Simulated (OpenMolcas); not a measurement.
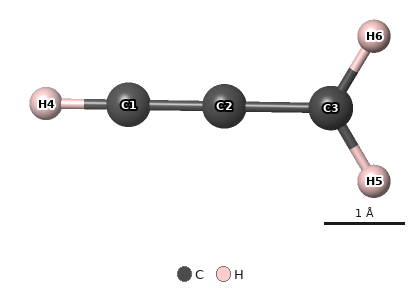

Fig. 1: The structure (ball-and-stick view, seen on its broad side; atoms are numbered from 1 in the order of the input). Bond lengths as drawn: C–C 1.22 to 1.35 Å and C–H 1.05 to 1.07 Å.

## Single-point calculation, with input and output: C$_{3}$H$_{3}$ (part 1 of 2)

- system: C$_{3}$H$_{3}$ (propargyl radical), multiplicity 2, SMILES [CH]=C=C
- method: NEVPT2/ANO-S-VDZ (OpenMolcas 26.06)

The geometry comes from this level: GFN2-xTB.

The input:
```
&gateway
coord
6
angstrom
C       -1.292660      -0.369350      -0.657880
C       -0.239960      -0.068180      -0.121770
C        0.927500       0.266680       0.472090
H       -2.197040      -0.631850      -1.119050
H        1.851370       0.231880      -0.076190
H        0.950790       0.570810       1.502800
basis=ANO-S-VDZ
group=NoSym
ricd
&seward
&rasscf
fileorb=$CurrDir/step2.RasOrb
spin=2
nactel=5 0 0
inactive=8
ras2=5
orblisting=NoCore
&caspt2
sc-nevpt2
```

Command:
```bash
export MOLCAS_MEM=1860
pymolcas step9.input > step9.log
```

Output:
```
--- Start Module: gateway ---

                                              &GATEWAY

                       available to each process: 1.9 GB of memory, 1 thread

++    Symmetry information:
      ---------------------

                    Character Table for C1

                             E
                    a        1  x, y, xy, Rz, z, xz, Ry, yz, Rx, I
--

++    Basis set information:
      ----------------------

      Basis set label: C.ANO-S...3S2P.

      Electronic valence basis set:
      ------------------
      Associated Effective Charge   6.000000 au
      Associated Actual Charge      6.000000 au
      Nuclear Model: Point charge

      Shell  nPrim  nBasis  Cartesian Spherical Contaminant
         s      10       3        X
         p       6       2        X

      Basis set label: H.ANO-S...2S.

      Electronic valence basis set:
      ------------------
      Associated Effective Charge   1.000000 au
      Associated Actual Charge      1.000000 au
      Nuclear Model: Point charge

      Shell  nPrim  nBasis  Cartesian Spherical Contaminant
         s       7       2        X
--

++    Molecular structure info:
      -------------------------

                    ************************************************
                    **** Cartesian Coordinates / bohr, angstrom ****
                    ************************************************

     Center  Label                x              y              z                     x              y              z
        1      C1              -2.442773      -0.697970      -1.243213             -1.292660      -0.369350      -0.657880
        2      C2              -0.453459      -0.128842      -0.230112             -0.239960      -0.068180      -0.121770
        3      C3               1.752721       0.503952       0.892121              0.927500       0.266680       0.472090
        4      H4              -4.151804      -1.194023      -2.114698             -2.197040      -0.631850      -1.119050
        5      H5               3.498582       0.438190      -0.143978              1.851370       0.231880      -0.076190
        6      H6               1.796733       1.078675       2.839880              0.950790       0.570810       1.502800

                    ***************************************
                    *    InterNuclear Distances / bohr    *
                    ***************************************

               1 C1            2 C2            3 C3            4 H4            5 H5            6 H6
    1 C1       0.000000
    2 C2       2.303835        0.000000
    3 C3       4.858646        2.554812        0.000000
    4 H4       1.981499        4.285328        6.840138        0.000000
    5 H5       6.148080        3.993441        2.031221        8.066986        0.000000
    6 H6       6.148295        3.993283        2.031258        8.068339        3.494270        0.000000

                    *******************************************
                    *    InterNuclear Distances / angstrom    *
                    *******************************************

               1 C1            2 C2            3 C3            4 H4            5 H5            6 H6
    1 C1       0.000000
    2 C2       1.219137        0.000000
    3 C3       2.571085        1.351948        0.000000
    4 H4       1.048564        2.267698        3.619645        0.000000
    5 H5       3.253424        2.113238        1.074876        4.268865        0.000000
    6 H6       3.253538        2.113154        1.074896        4.269581        1.849088        0.000000

                    **************************************
                    *    Valence Bond Angles / degree    *
                    **************************************
                          Atom centers                 Phi
                      2 C2       1 C1       4 H4       179.80
                      1 C1       2 C2       3 C3       179.95
                      2 C2       3 C3       5 H5       120.67
                      2 C2       3 C3       6 H6       120.66
                      5 H5       3 C3       6 H6       118.66

           ***************************************************************
           *              Valence Dihedral Angles / degree               *
           ***************************************************************
                    Atom centers                       Phi1     Phi2     Theta
           3 C3       2 C2       1 C1       4 H4        179.95   179.80   137.35
           1 C1       2 C2       3 C3       5 H5        179.95   120.67   -66.75
           1 C1       2 C2       3 C3       6 H6        179.95   120.66   113.40
--

            Nuclear Potential Energy             53.83055251 au

--- Stop Module: gateway /rc=_RC_ALL_IS_WELL_ ---

--- Start Module: seward ---

                                              &SEWARD

                       available to each process: 1.9 GB of memory, 1 thread

               SEWARD will generate:
                  Multipole Moment integrals up to order  2
                  Kinetic Energy integrals
                  Nuclear Attraction integrals (point charge)
                  One-Electron Hamiltonian integrals
                  Velocity integrals
                  Orbital angular momentum around ( -0.3221  -0.0909  -0.1637 )
                  Velocity quadrupole around ( -0.3221  -0.0909  -0.1637 )
                  RI decomposed two-electron repulsion integrals stored Cholesky style
                   - acCD auxiliary basis
                   - CD Threshold:   1.00E-04

                   Integrals are discarded if absolute value <: 1.00E-14
                   Integral cutoff threshold is set to       <: 1.00E-16

            Nuclear Potential Energy             53.83055251 au

      Basis set specifications :
      Symmetry species         a
      Basis functions           33

--- Stop Module: seward /rc=_RC_ALL_IS_WELL_ ---

--- Start Module: rasscf ---

                                              &RASSCF

                       available to each process: 1.9 GB of memory, 1 thread

      Header of the ONEINT file:
      --------------------------

      OrdInt status: non-squared

      Cartesian coordinates in angstrom:
      -----------------------------------------------------
      No.  Label        X            Y            Z
      -----------------------------------------------------
       1   C1        -1.29266000  -0.36935000  -0.65788000
       2   C2        -0.23996000  -0.06818000  -0.12177000
       3   C3         0.92750000   0.26668000   0.47209000
       4   H4        -2.19704000  -0.63185000  -1.11905000
       5   H5         1.85137000   0.23188000  -0.07619000
       6   H6         0.95079000   0.57081000   1.50280000
      -----------------------------------------------------
      Nuclear repulsion energy =   53.83055251

++    Wave function specifications:
      -----------------------------

      Number of closed shell electrons          16
      Number of electrons in active shells       5
      Max number of holes in RAS1 space          0
      Max nr of electrons in RAS3 space          0
      Number of inactive orbitals                8
      Number of active orbitals                  5
      Number of secondary orbitals              20
      Spin quantum number                      0.5
      State symmetry                             1
--

++    Orbital specifications:
      -----------------------

      Symmetry species                           1
                                                 a
      Frozen orbitals                            0
      Inactive orbitals                          8
      Active orbitals                            5
      RAS1 orbitals                              0
      RAS2 orbitals                              5
      RAS3 orbitals                              0
      Secondary orbitals                        20
      Deleted orbitals                           0
      Number of basis functions                 33
--

++    CI expansion specifications:
      ----------------------------

      Number of CSFs                            75
      Number of determinants                   100
      Number of root(s) required                 1
      Root chosen for geometry opt.              1
      CI root used                               1

      highest root included in the CI            1
      max. size of the explicit Hamiltonian     75
--

++    Optimization specifications:
      ----------------------------

      RASSCF algorithm: LK RI/DF
      Maximum number of macro iterations       200
      Maximum number of SX iterations          100
      Threshold for RASSCF energy            1.000E-08
      Threshold for max MO rotation          1.000E-01
      Threshold for max BLB element          1.000E-04
      Level shift parameter                  5.000E-01
      Make Quasi-Newton update
--

      The MO-coefficients are taken from the file:
      step2.RasOrb
      Title: RASSCF average (pseudo-natural) orbitals

      Total molecular charge    0.00

      ************************************************************************************************************************
      *                                            Wave function control section                                             *
      ************************************************************************************************************************

                                         RASSCF iterations: Energy and convergence statistics
                                         ----------------------------------------------------

          iter iter root      energy       change     param      element    value   shift minimum  type update hh:mm:ss
 Nr of preliminary CI iterations:   1
        1   1    3    1  -115.27447674    0.00E+00   6.74E-06    8  13 1  1.83E-06   0.23   0.00    SX    NO    0:00:00
        2   1    3    1  -115.27447674   -7.44E-11   4.43E-06    8  13 1  7.57E-07   0.23   0.00    SX    NO    0:00:00
        3   1    2    1  -115.27447674   -3.57E-11  -3.90E-06    4   9 1 -5.86E-07   0.23   0.00    SX    NO    0:00:00
        4   1    2    1  -115.27447674   -2.33E-11   3.45E-06    4   9 1 -5.17E-07   0.23   0.00    SX    NO    0:00:00
      Convergence after  4 iterations
        5   1    2    1  -115.27447674   -1.69E-11   3.45E-06    4   9 1 -4.56E-07   0.23   0.00    SX    NO    0:00:00

      ************************************************************************************************************************
                                                      Wave function printout:
                       occupation of active orbitals, and spin coupling of open shells (u,d: Spin up or down)
      ************************************************************************************************************************

      Note: transformation to natural orbitals
      has been made, which may change the order of the CSFs.

      printout of CI-coefficients larger than  0.05 for root  1
      energy=    -115.274477
      conf/sym  11111     Coeff  Weight
             1  22u00  -0.95908 0.91984
             6  2udu0   0.13491 0.01820
            16  2uud0   0.07781 0.00605
            30  20u20  -0.10211 0.01043
            36  uduud  -0.08160 0.00666
            41  02u02  -0.14028 0.01968
            66  uuudd   0.06128 0.00376

      Natural orbitals and occupation numbers for root  1
      sym 1:   1.933575   1.931221   1.001135   0.067657   0.066412

      ************************************************************************************************************************
      *                                                    Final results                                                     *
      ************************************************************************************************************************

++    Final optimization conditions:
      ------------------------------

      Average CI energy                            -115.27447674
      RASSCF energy for state  1                   -115.27447674
      Super-CI energy                                -0.00000000
      RASSCF energy change                           -0.00000000
      Max change in MO coefficients               8.026E-06
      Max non-diagonal density matrix element     3.447E-06
      Maximum BLB matrix element                 -4.564E-07
      (orbital pair   4,   9 in symmetry   1)
      Norm of electronic gradient            1.150E-06
--

      Final state energy(ies):
      ------------------------

::    RASSCF root number  1 Total energy:   -115.27447674

++    Molecular orbitals:
      -------------------

      Pseudonatural active orbitals and approximate occupation numbers

      Molecular orbitals for symmetry species 1: a

      Orbital                 1         2         3         4         5         6         7         8         9        10
      Energy           -11.2533  -11.2374  -11.2287   -1.0673   -0.9447   -0.7263   -0.6514   -0.6098   -0.3944   -0.4351
      Occ. No.           2.0000    2.0000    2.0000    2.0000    2.0000    2.0000    2.0000    2.0000    1.9336    1.9312
```

Run time: the OpenMolcas run behind this (6 atoms in its input) needed 2.1 s of wall time on one thread of Arm Neoverse V1. The host was shared, so the time is rough.
